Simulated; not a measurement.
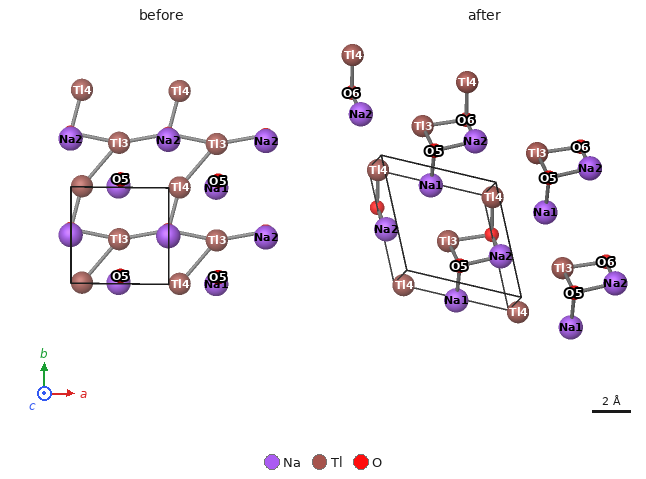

The structure of solid NaTlO (built on the LiBeP-129 type type) before (left) and after (right) a relaxation, at one scale.

The picture is a ball-and-stick view of the cell of the calculation, repeated 2 × 2 × 1 with one cell outlined, seen along the c axis.

Case: shaken.

The calculation used DFT, PBEsol, plane waves, PAW.

Input file:
```yaml
crystal:
  lattice:
    - [5.2355782118, -0.0321013492, 0.0100729863]
    - [-0.0321013492, 5.1696050097, -0.0179988177]
    - [0.0084621817, -0.0151205672, 4.3751252784]
  atoms:
    - { symbol: Na, position: [0.4868346438, 0.009539531, 0.4003065465] }
    - { symbol: Na, position: [-0.0041665715, 0.4998427078, 0.5917920742] }
    - { symbol: Tl, position: [0.4925047656, 0.4626270419, 0.0268756069] }
    - { symbol: Tl, position: [0.1120181086, 0.0071555695, 0.0269150488] }
    - { symbol: O, position: [0.5076208916, 0.0819117616, 0.9699938353] }
    - { symbol: O, position: [-0.0048390319, 0.560377641, 0.029785485] }
kpoints:
  mp_grid: { grid: [4, 4, 4] }
hamiltonian:
  xc: pbesol
scf:
  occupations: { method: fermi_dirac, width: 0.05 }
relax:
  f_tol: 0.01
  cell: {}
  max_steps: 120
```

Launched with:
```bash
dft run input.yaml --threads 2 --pin off --max-ram 2211MiB --backend cpu --events-out ev --progress --plain --runs-dir out
```

Q: Summarise the run.

A: The atom that moves furthest relative to the cell is O6 (0.77 Å roughly along [0 2 −3]). By element the largest moves are O 0.77 Å, Tl 0.74 Å, Na 0.73 Å. The volume changes by −6.8 %, with a 5.236 → 6.363 Å (+21.5 %), b 5.170 → 6.366 Å (+23.1 %), c 4.375 → 3.450 Å (−21.1 %), α 90.4° → 74.2°, β 89.8° → 74.3°, γ 90.7° → 114.3°. Some distances before and after: Tl4–O6 5.005 → 2.430 Å, Tl3–O5 4.585 → 2.430 Å, Na1–O6 4.415 → 2.317 Å, Tl3–O6 2.659 → 4.429 Å. New bonds form: Na1–O6 (4.41 → 2.32 Å), Na2–O5 (3.72 → 2.32 Å), Tl3–O5 (4.59 → 2.43 Å), Tl4–O6 (5.00 → 2.43 Å). Among the angles between lasting bonds that change: Na2–O6–Tl4 98.3° → 175.8°, Na1–O5–Tl3 105.2° → 175.8°, O6–Na2–O6 163.5° → 96.3°. The space group (tolerance 0.01 Å) goes from P1 (No. 1) to P3m1 (No. 156). Over 29 accepted moves (34 points after the start) the energy falls by 4.002 eV per cell of the calculation. Largest force component: 4.5 eV/Å at the start, 0.0016 eV/Å at the end. Pressure: 11.41 GPa at the start and 0.01 GPa at the end. The line search rejected the trial step at point 7 of the run. At 4 points the geometry stayed and the basis and grid were re-selected for the new cell (energy shift of 0.160 eV per cell of the calculation at most each time). The run took 2.8 min on 2 threads of Arm Neoverse V2, with other jobs on the host, peak memory 0.42 GiB.

Limits of the set-up: layers or molecules are held without a dispersion correction, so their spacing is unreliable.
